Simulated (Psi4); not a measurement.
# Excited-state calculation of C2H3Al

The run: excited-state calculation of C2H3Al, SMILES C#[C][AlH2]. Method and program: CIS/def2-SVP, RHF (Psi4 1.11).

The geometry comes from this level: PBE0-D4/def2-TZVP.

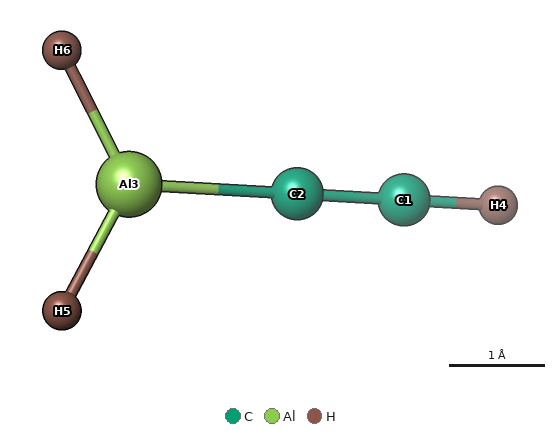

Fig. 1: The structure (ball-and-stick view, seen at a tilt; atoms are numbered from 1 in the order of the input). Sticks mark near contacts.

### Input (run.py)
```python
import psi4

psi4.set_memory('1600 MB')
psi4.set_num_threads(1)
psi4.core.set_output_file('run.log', False)

molecule = psi4.geometry("""
C     -0.792800    -1.637600    -0.298100
C     -0.266100    -0.564200    -0.106200
Al     0.564800     1.124200     0.195000
H     -1.257000    -2.583100    -0.467400
H      1.356700     1.804700    -0.990500
H      0.436600     1.792000     1.621000
symmetry c1
""")

psi4.set_options({
    'basis': 'def2-SVP',
    'puream': True,
    'scf_type': 'pk',
    'save_jk': True,
})

from psi4.driver.procrouting.response.scf_response import tdscf_excitations
E, wfn = psi4.energy('hf', return_wfn=True)
states = tdscf_excitations(wfn, states=2, tda=True)
for k, s in enumerate(states, 1):
    print(f"root {k}: {s['EXCITATION ENERGY'] * 27.211386:.4f} eV  f = {s['OSCILLATOR STRENGTH (LEN)']:.4f}  {s['SYMMETRY']}")
print(f'hf energy: {E:.10f} Eh')
```

Machine: 1 thread of AMD EPYC (Zen 5), 16 GiB of memory available, shared host.

Launched with:
```bash
python run.py
```

### What the program printed
```
=> Loading Basis Set <=

    Name: DEF2-SVP
    Role: ORBITAL
    Keyword: BASIS

         ---------------------------------------------------------
                                   SCF
                              RHF Reference
                        1 Threads,   1525 MiB Core
         ---------------------------------------------------------

  ==> Geometry <==

    Molecular point group: c1
    Full point group: C1

    Geometry (in Angstrom), charge = 0, multiplicity = 1:

       Center              X                  Y                   Z               Mass
    ------------   -----------------  -----------------  -----------------  -----------------
         C           -0.849699708382    -1.728935539737    -0.308731906883    12.000000000000
         C           -0.322999708382    -0.655535539737    -0.116831906883    12.000000000000
         AL           0.507900291618     1.032864460263     0.184368093117    26.981538530000
         H           -1.313899708382    -2.674435539737    -0.478031906883     1.007825032230
         H            1.299800291618     1.713364460263    -1.001131906883     1.007825032230
         H            0.379700291618     1.700664460263     1.610368093117     1.007825032230

  Running in c1 symmetry.

  Rotational constants: A =      4.36348  B =      0.15968  C =      0.15404 [cm^-1]
  Rotational constants: A = 130813.91871  B =   4787.01845  C =   4618.02634 [MHz]
  Nuclear repulsion =   69.410462182866823

  Charge       = 0
  Multiplicity = 1
  Electrons    = 28
  Nalpha       = 14
  Nbeta        = 14

  ==> Algorithm <==

  SCF Algorithm Type is PK.
  DIIS enabled.
  MOM disabled.
  Fractional occupation disabled.
  Guess Type is SAD.
  Energy threshold   = 1.00e-06
  Density threshold  = 1.00e-06
  Integral threshold = 1.00e-12

  ==> Primary Basis <==

  Basis Set: DEF2-SVP
    Blend: DEF2-SVP
    Number of shells: 29
    Number of basis functions: 61
    Number of Cartesian functions: 64
    Spherical Harmonics?: true
    Max angular momentum: 2

  ==> Integral Setup <==

  Using in-core PK algorithm.
   Calculation information:
      Number of atoms:                   6
      Number of AO shells:              29
      Number of primitives:             57
      Number of atomic orbitals:        64
      Number of basis functions:        61

      Integral cutoff                 1.00e-12
      Number of threads:                 1

  Performing in-core PK
  Using 3577772 doubles for integral storage.
  We computed 86508 shell quartets total.
  Whereas there are 94830 unique shell quartets.

  ==> DiskJK: Disk-Based J/K Matrices <==

    J tasked:                  Yes
    K tasked:                  Yes
    wK tasked:                  No
    Memory [MiB]:             1144
    Schwarz Cutoff:          1E-12

  Minimum eigenvalue in the overlap matrix is 8.2716284880E-04.
  Reciprocal condition number of the overlap matrix is 1.9487814026E-04.
    Using symmetric orthogonalization.

  ==> Pre-Iterations <==

  SCF Guess: Superposition of Atomic Densities via on-the-fly atomic UHF (no occupation information).

   -------------------------
    Irrep   Nso     Nmo
   -------------------------
     A         61      61
   -------------------------
    Total      61      61
   -------------------------

  ==> Iterations <==

                        Total Energy        Delta E     RMS |[F,P]|

   @RHF iter SAD:  -318.01637714889449   -3.18016e+02   0.00000e+00
   @RHF iter   1:  -319.15066088376142   -1.13428e+00   4.50548e-03 ADIIS/DIIS
   @RHF iter   2:  -319.18956213640411   -3.89013e-02   2.17158e-03 ADIIS/DIIS
   @RHF iter   3:  -319.19905916950978   -9.49703e-03   5.31784e-04 ADIIS/DIIS
   @RHF iter   4:  -319.19968918995767   -6.30020e-04   1.71526e-04 ADIIS/DIIS
   @RHF iter   5:  -319.19978405540365   -9.48654e-05   2.21950e-05 DIIS
   @RHF iter   6:  -319.19978778629780   -3.73089e-06   7.56492e-06 DIIS
   @RHF iter   7:  -319.19978855134190   -7.65044e-07   3.62309e-06 DIIS
   @RHF iter   8:  -319.19978879321980   -2.41878e-07   7.79051e-07 DIIS
  Energy and wave function converged.

  ==> Post-Iterations <==

    Orbital Energies [Eh]
    ---------------------

    Doubly Occupied:

       1A    -58.462265     2A    -11.246468     3A    -11.211798
       4A     -4.897786     5A     -3.217004     6A     -3.213761
       7A     -3.213282     8A     -1.004047     9A     -0.731890
      10A     -0.611855    11A     -0.487876    12A     -0.443693
      13A     -0.404320    14A     -0.395006

    Virtual:

      15A      0.038535    16A      0.141434    17A      0.148987
      18A      0.159144    19A      0.204367    20A      0.206661
      21A      0.241072    22A      0.275403    23A      0.420363
      24A      0.446807    25A      0.478038    26A      0.478251
      27A      0.586855    28A      0.646487    29A      0.650056
      30A      0.672834    31A      0.696122    32A      0.740568
      33A      0.745019    34A      0.840826    35A      0.864670
      36A      0.911287    37A      0.941542    38A      1.020346
      39A      1.099040    40A      1.155588    41A      1.290939
      42A      1.508698    43A      1.573036    44A      1.592454
      45A      1.789258    46A      1.805296    47A      1.816150
      48A      1.823945    49A      1.858964    50A      1.934681
      51A      2.126632    52A      2.133500    53A      2.219337
      54A      2.247130    55A      2.292525    56A      2.401047
      57A      2.451630    58A      3.046113    59A      3.051066
      60A      3.072849    61A      4.034422

    Final Occupation by Irrep:
              A
    DOCC [    14 ]
    NA   [    14 ]
    NB   [    14 ]

  @RHF Final Energy:  -319.19978879321980

   => Energetics <=

    Nuclear Repulsion Energy =             69.4104621828668229
    One-Electron Energy =                -578.1384049345737139
    Two-Electron Energy =                 189.5281539584871098
    Total Energy =                       -319.1997887932197955

Computation Completed

Properties will be evaluated at   0.000000,   0.000000,   0.000000 [a0]

Properties computed using the SCF density matrix

 Multipole Moments:

 ------------------------------------------------------------------------------------
     Multipole            Electronic (a.u.)      Nuclear  (a.u.)        Total (a.u.)
 ------------------------------------------------------------------------------------

 L = 1.  Multiply by 2.5417464519 to convert [e a0] to [Debye]
 Dipole X            :          0.0157566           -0.1282970           -0.1125403
 Dipole Y            :          0.0346713           -0.2645524           -0.2298811
 Dipole Z            :          0.0066382           -0.0479866           -0.0413483
 Magnitude           :                                                    0.2592689

 ------------------------------------------------------------------------------------

	total time  =          1 seconds =       0.02 minutes

******************************************************************************************
**********                               WARNING                                **********
**********       The names of excited state variables changed between 1.5       **********
**********     and 1.6. For a quick solution, remove the symmetry specifier     **********
**********   from the variable name. For full details, see 'Notes on Psivars'   **********
**********                        in the documentation.                         **********
******************************************************************************************

         ---------------------------------------------------------
                         TDSCF excitation energies
         ---------------------------------------------------------

  ==> Options <==

     Residual threshold  : 1.0000e-04
     Initial guess       : denominators
     Reference           : RHF
     Solver type         : TDA (Davidson)

  ==> Requested Excitations <==

      2 singlet states with A symmetry

  ==> Seeking the lowest 2 singlet states with A symmetry

                         Generalized Davidson Solver

  ==> Options <==

    Max number of iterations        = 60
    Eigenvector tolerance           = 1.0000e-04
    Max number of expansion vectors = 400

  => Iterations <=
                           Max[D[value]]     Max[|R|]   # vectors
  DavidsonSolver iter   1:   2.56789e-01  7.84473e-02      8
  DavidsonSolver iter   2:   3.15793e-02  6.59621e-02     10
  DavidsonSolver iter   3:   1.20883e-02  2.15277e-02     12
  DavidsonSolver iter   4:   5.73521e-04  3.79369e-03     14
  DavidsonSolver iter   5:   2.51594e-05  1.90949e-03     16
  DavidsonSolver iter   6:   6.36149e-06  4.64699e-04     18
  DavidsonSolver iter   7:   2.22045e-07  8.48483e-05     20      Converged

******************************************************************************************
**********                               WARNING                                **********
**********  Length-gauge rotatory strengths are **NOT** gauge-origin invariant  **********
******************************************************************************************

                                    Excitation Energy         Total Energy        Oscillator Strength             Rotatory Strength
     #   Sym: GS->ES (Trans)        au              eV              au          au (length)    au (velocity)    au (length)    au (velocity)
    ---- -------------------- --------------- --------------- --------------- --------------- --------------- --------------- ---------------
     1        A->A (1 A)       0.19243         5.23641        -319.00735       0.0000          0.0000         -0.0000         -0.0000
     2        A->A (1 A)       0.21736         5.91479        -318.98242       0.0160          0.0029          0.0000          0.0000

Contributing excitations
Only contributions with abs(coeff) > 1.00e-01 will be printed:

Excited State    1 (1 A):   0.19243 au   236.77 nm f = 0.0000
  Sums of squares: Xssq =  1.000000e+00
     12a  ->  19a     0.215662 ( 4.651%)
     13a  ->  17a    -0.108899 ( 1.186%)
     14a  ->  15a     0.815698 (66.536%)
     14a  ->  19a     0.505246 (25.527%)

Excited State    2 (1 A):   0.21736 au   209.62 nm f = 0.0160
  Sums of squares: Xssq =  1.000000e+00
     12a  ->  17a    -0.178888 ( 3.200%)
     13a  ->  15a     0.675166 (45.585%)
     13a  ->  19a     0.427923 (18.312%)
     14a  ->  17a    -0.523579 (27.413%)
     14a  ->  22a     0.187680 ( 3.522%)

******************************************************************************************
**********                               WARNING                                **********
**********       The names of excited state variables changed between 1.5       **********
**********     and 1.6. For a quick solution, remove the symmetry specifier     **********
**********   from the variable name. For full details, see 'Notes on Psivars'   **********
**********                        in the documentation.                         **********
******************************************************************************************
```

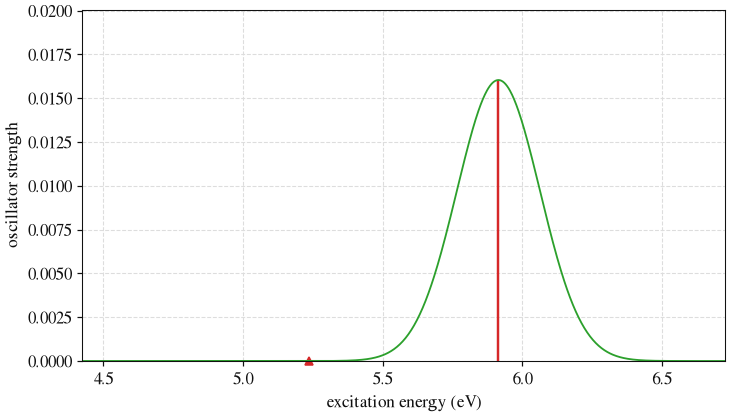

Fig. 2: Computed excitations as sticks (degenerate states added up, dark ones marked on the axis), with a Gaussian envelope of 0.35 eV full width at half maximum, scaled to the tallest. Of the 2 states the lowest lies at 5.24 eV (f = 0.000); the strongest line is at 5.91 eV, or 210 nm (f = 0.016).

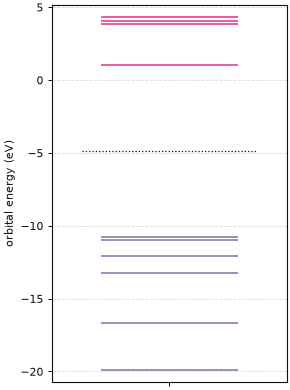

Fig. 3: Orbital energies near the frontier (SCF reference); the dotted line parts filled from empty levels, and levels within 0.02 eV of each other stand side by side. Highest filled −10.75 eV, lowest empty 1.05 eV, 11.80 eV apart.

### Key numbers

```tsv
quantity	value
outcome	converged
total energy	−319.199789 hartree
basis functions	61
HOMO of the SCF reference	−10.75 eV
LUMO of the SCF reference	1.05 eV
lowest excitation	5.24 eV
wall time	1.8 s
peak memory	0.22 GiB
```
